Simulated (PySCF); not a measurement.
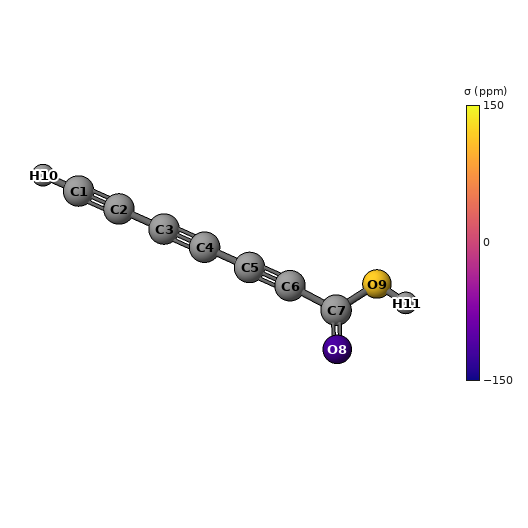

Atoms are coloured by their isotropic NMR shieldings (O only, the others grey). Computed geometry: PBE0-D3(BJ)/def2-SVP optimisation. No frequency run is at hand to confirm it as a minimum. Level of theory: GIAO PBE0/pcSseg-1 NMR shielding, non-relativistic, IEF-PCM benzene (PySCF 2.14.0).

List the isotropic NMR shieldings of the O atoms.

```
atom  σ (ppm)
  O8   −112.6
  O9    116.5
```

The PBE0/pcSseg-1 NMR shielding run behind this (11 atoms in its input) took 24 s of wall time on one thread (processor not recorded).
